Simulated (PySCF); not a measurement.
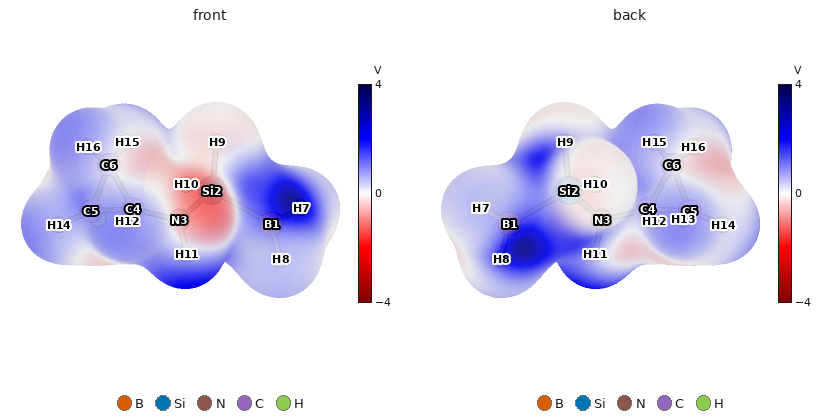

*C$_{3}$H$_{10}$BNSi. The molecular electrostatic potential painted on the density surface at 0.004 e/bohr³, seen from the front and from behind; red is negative and blue positive.*

Geometry: GFN2-xTB.

The calculation used B3LYP/def2-SVPD, SCF density, gas phase (PySCF).

Input file:

```
{"job": {"kind": "uv", "xc": "B3LYP", "basis": "def2-SVPD", "nstates": 8, "ntriplets": 3}, "charge": 0, "multiplicity": 1}
B      3.106565    -0.056743    -0.677499
Si     1.439440    -0.108409     0.330849
N      0.134254    -0.269079    -0.790371
C     -1.258875    -0.313396    -0.509290
C     -1.977868     0.859691     0.104850
C     -1.767549    -0.401147     0.890931
H      4.126808    -0.047521    -0.107054
H      3.157862    -0.034189    -1.845848
H      1.308117    -1.261217     1.249356
H      1.258031     1.064448     1.231856
H      0.299202     0.043556    -1.735853
H     -1.812063    -0.871237    -1.261869
H     -1.382732     1.717380     0.376709
H     -2.972437     1.099277    -0.239841
H     -1.047700    -0.375733     1.691040
H     -2.618654    -1.036735     1.083072
```

Command:

```sh
OMP_NUM_THREADS=1 python probes_run.py task.json out
```

Q: Where is the surface potential most negative and most positive?

A: The most negative region (about −1.2 V, or −28 kcal/mol for a unit charge) lies over N3, the most positive (about +3.0 V, or +69 kcal/mol for a unit charge) over B1. N3 is a likely acceptor of a hydrogen bond.

Q: What dipole moment does the calculation give?

A: Its dipole moment is 0.95 D.

Time and hardware: the TDDFT B3LYP/def2-SVPD run behind this (16 atoms in its input) took 30 s of wall time on one thread of Arm Neoverse V2, with a peak memory of 0.79 GiB. The host was shared with other jobs, which can slow a run.
